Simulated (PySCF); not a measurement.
**C5H15BP2: density, localisation and related maps**

```yaml
atoms:
  - { symbol: B, position_ang: [-2.2919, 0.1482, 0.9403] }
  - { symbol: P, position_ang: [-0.7787, 0.2107, -0.2844] }
  - { symbol: P, position_ang: [-0.8401, 1.5263, -2.0188] }
  - { symbol: C, position_ang: [-0.3181, -1.3990, -1.0725] }
  - { symbol: C, position_ang: [1.2025, -1.3791, -1.1833] }
  - { symbol: C, position_ang: [1.7127, -0.7797, 0.1223] }
  - { symbol: C, position_ang: [0.9613, 0.5351, 0.3408] }
  - { symbol: C, position_ang: [0.9597, 1.0004, 1.7891] }
  - { symbol: H, position_ang: [-3.1917, -0.2018, 0.2390] }
  - { symbol: H, position_ang: [-1.9784, -0.6549, 1.7588] }
  - { symbol: H, position_ang: [-2.4163, 1.2561, 1.3568] }
  - { symbol: H, position_ang: [-2.2178, 1.3675, -2.1536] }
  - { symbol: H, position_ang: [-0.9967, 2.6497, -1.2069] }
  - { symbol: H, position_ang: [-0.6550, -2.2031, -0.4133] }
  - { symbol: H, position_ang: [-0.8142, -1.5178, -2.0382] }
  - { symbol: H, position_ang: [1.6051, -2.3789, -1.3533] }
  - { symbol: H, position_ang: [1.5014, -0.7395, -2.0180] }
  - { symbol: H, position_ang: [1.4904, -1.4641, 0.9448] }
  - { symbol: H, position_ang: [2.7913, -0.6155, 0.0966] }
  - { symbol: H, position_ang: [1.4026, 1.3179, -0.2916] }
  - { symbol: H, position_ang: [0.4026, 1.9298, 1.8916] }
  - { symbol: H, position_ang: [1.9778, 1.1644, 2.1402] }
  - { symbol: H, position_ang: [0.4866, 0.2542, 2.4237] }
```

Geometry: GFN2-xTB.

Level of theory: PBE0/pcSseg-1, SCF density, gas phase, non-relativistic (PySCF 2.14.0).

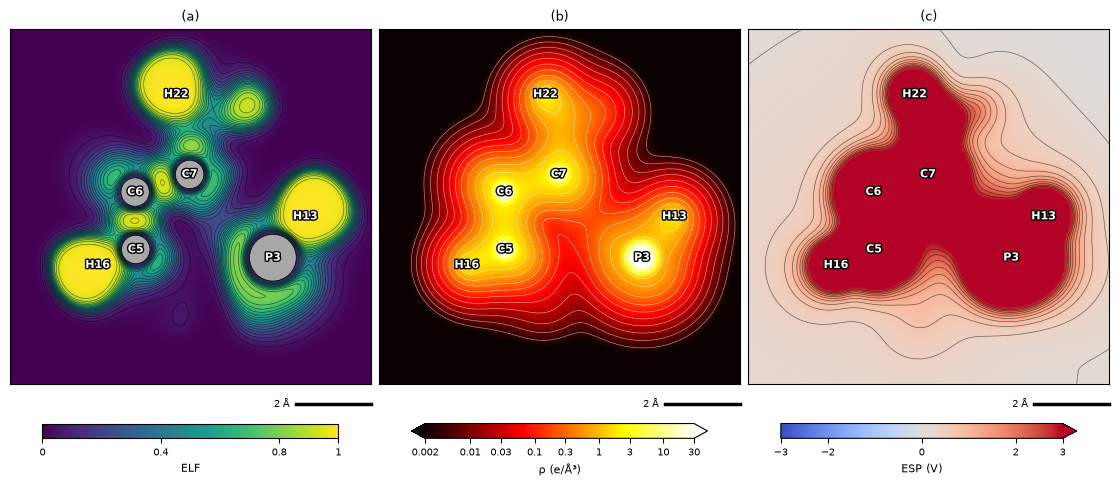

Figure 1. (a) ELF; (b) total electron density; (c) electrostatic potential on the plane of atoms C6, C5 and H16. Grey discs cover the atomic cores in the ELF map.

Q: Interpret the plot.

A: Atoms in the plane: P, C and H.
C–C (1.52 Å): ρ at the midpoint is about 1.7 e/Å³; the ELF peaks at about 0.95 between the atoms, as expected for localised, covalent bonding.
C–H (1.09 Å): ρ at the midpoint is about 2 e/Å³; the ELF climbs to about 1 towards the hydrogen, as it does in any bond to H (an ordinary covalent bond to hydrogen).
P–H (1.39 Å): ρ at the midpoint is about 1.1 e/Å³; the ELF climbs to about 1 towards the hydrogen.
The ELF also peaks beside P3, away from the bonds: lone-pair regions.
The potential has no marked negative region in this plane.

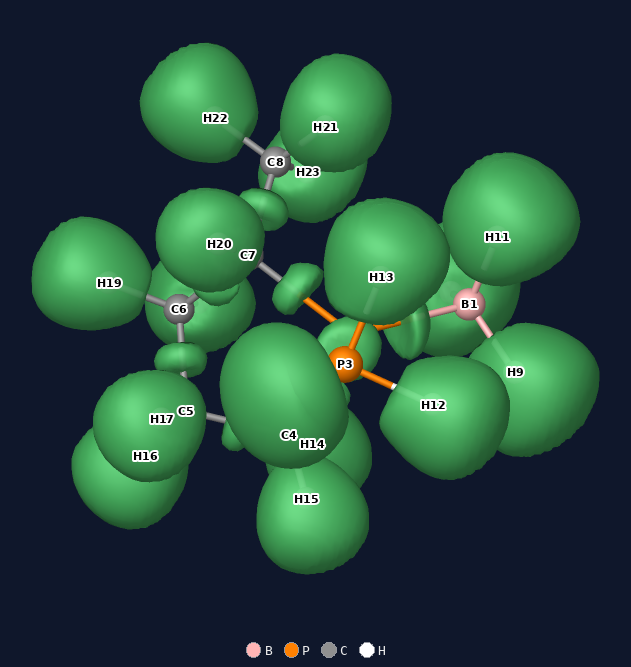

Figure 2. Isosurface of the electron localisation function at 0.85 (green), seen at a tilt. Only the valence region is drawn (cores and ρ < 0.01 e/Å³ removed).

Q: What do the ELF domains correspond to?

A: At this value the surface marks out one region between bonded B–P atoms (shared pairs), four regions between bonded C–C atoms (shared pairs), two regions between bonded C–P atoms (shared pairs), one region between bonded P–P atoms (shared pairs), 15 regions around hydrogen nuclei and one lobe on P, pointing away from the bonds (lone pairs). Profiles from the grid: C–P (1.85 Å): the ELF peaks at about 0.95 between the atoms; a covalent bond.

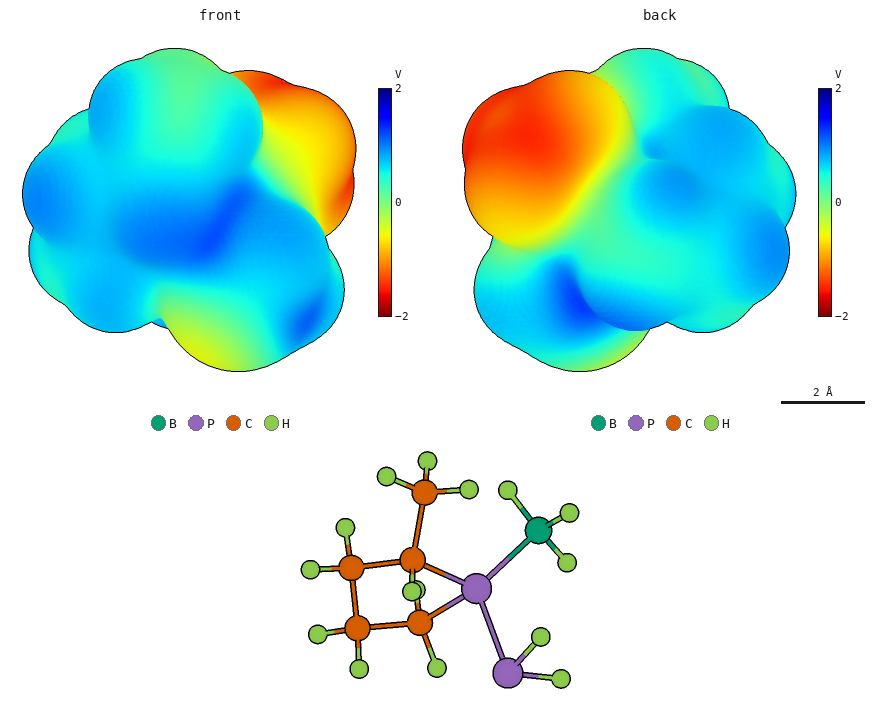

Figure 3. The molecular electrostatic potential painted on the density surface at 0.002 e/bohr³, seen from the front and from behind; the colour scale runs from red (negative) to blue (positive). The bare structure is drawn below in the same view.

Q: Which sites attract a positive test charge, and which a negative one?

A: A positive charge is drawn to the negative regions and a negative charge to the positive ones. The most negative region (about −1.5 V, or −35 kcal/mol for a unit charge) lies over H9, the most positive (about +1.2 V, or +28 kcal/mol for a unit charge) over P3, H15 and H20.

Q: What dipole moment does the calculation give?

A: Its dipole moment is 4.27 D.

The PBE0/pcSseg-1 NMR shielding run behind this (23 atoms in its input) needed 58 s on one thread of Arm Neoverse V1, with a peak memory of 1 GiB. The host was shared with other jobs.
